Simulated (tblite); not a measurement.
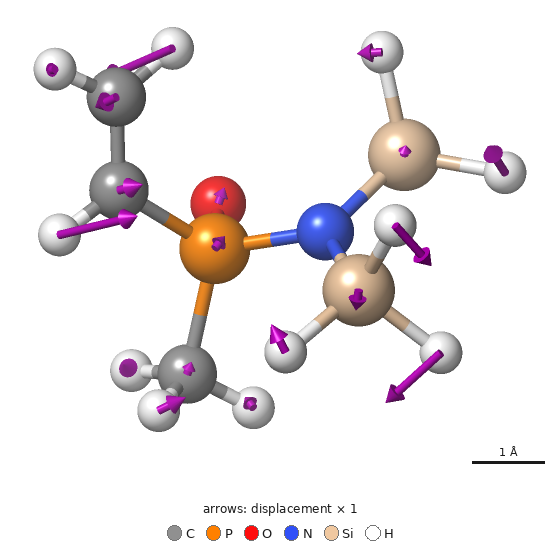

A relaxation of C$_{3}$H$_{12}$NOPSi$_{2}$. The starting structure is drawn; purple arrows show the displacements, at their true length. The two geometries are superimposed by the best rigid fit.

A ball-and-stick model, seen face on.

Theory: GFN2-xTB geometry optimisation, gas phase (tblite 0.8.0). 

Which element moves most?

Answer. Hydrogen: up to 1.49 Å, against 0.46 Å for carbon.

What did the optimiser do to the structure, and how much energy did it gain?

Answer. Over 238 geometry steps the energy falls by 0.827 eV. The largest moves after the best rigid fit, 1.49 Å, are those of H atoms. By element the largest moves are H 1.49 Å, C 0.46 Å, Si 0.33 Å, P 0.25 Å, O 0.25 Å, N 0.09 Å. Among the contacts that change: O–P 1.534 → 1.464 Å, C–H 1.122 → 1.089 Å, H–Si 1.493 → 1.461 Å, C–P 1.784 → 1.816 Å. Among the angles between lasting bonds that change: C–P–N 115.8° → 104.2°, N–Si–H 113.9° → 103.4°, C–P–O 104.4° → 112.7°. Among other motions, groups turn about C–P by about 60°, N–Si by about 35°, N–Si by about 25°. The run took 2.7 s on 1 thread of Arm Neoverse V1, with other jobs on the host.
